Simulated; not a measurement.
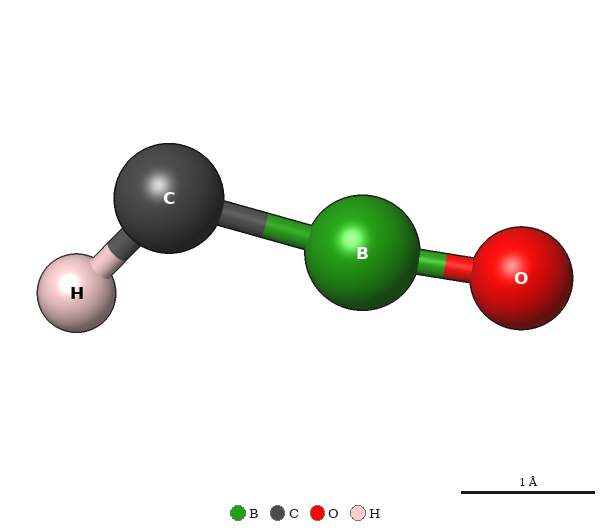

The picture shows a molecular structure as a ball-and-stick model.

The geometry was computed by an optimisation with PBE0-D4/def2-TZVP. No frequency run is at hand to confirm it as a minimum.

Describe the molecule.

Formula CHBO. All atoms lie on one plane. Coordination: 1 B linear; 1 C bent.

Timing: the PBE0-D4/def2-TZVP run behind this (4 atoms in its input) took 4.2 s of wall time on 2 threads of Arm Neoverse V2. The host was shared, and the program was a development build.
